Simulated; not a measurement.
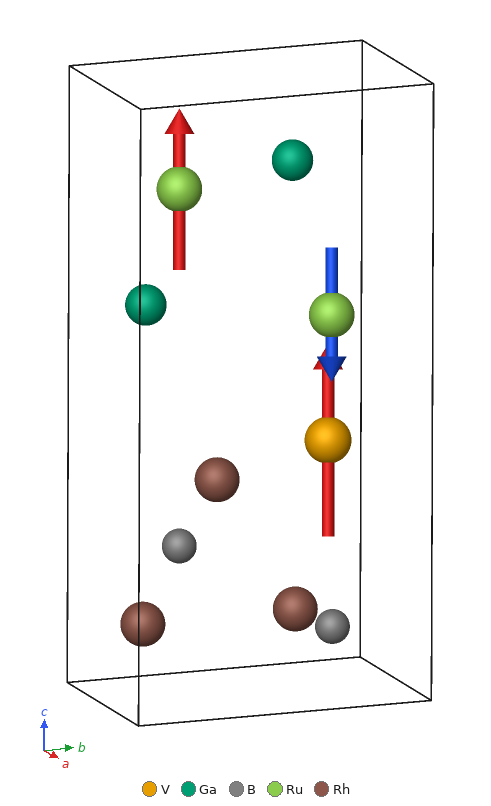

We look at a spheres-only model of the crystal slightly off an axis. The wireframe shows the simulation cell. Arrows are the site magnetic moments above 0.25 μB (those induced on non-metal atoms are left out); longer means larger, and red and blue are up and down (without spin-orbit coupling the axis itself is arbitrary).

This is one of several states within 2 meV/atom of each other for VGa2B2Ru2Rh3. Level of theory and settings: unnamed code, DFT, PAW plane waves, r2SCAN, a 500 eV plane-wave basis, a 6×4×2 mesh of k-points, Fermi-Dirac smearing of 0.1 eV, collinear spins.

**What do the arrows say about the order?**

Ferrimagnetic (within this cell). Site moments: 1 V +1.6 μB, 1 Ru +0.9 μB and 1 Ru −0.4 μB. The net spin moment of the whole cell is 2.4 μB.

Shown is a stack of two materials, with the atoms shaken, as it stood before any relaxation. The program was used for an electronic-structure calculation on it.

At this level of theory the cell isn't at rest (forces up to 6.0 eV/Å), so its distances can differ from those at equilibrium, the more so the softer the solid, and its magnetic state may change on relaxation.

Timing: the run behind this (10 atoms in its input) took 3.4 min of wall time on 2 threads (processor not recorded). The program was a development build.
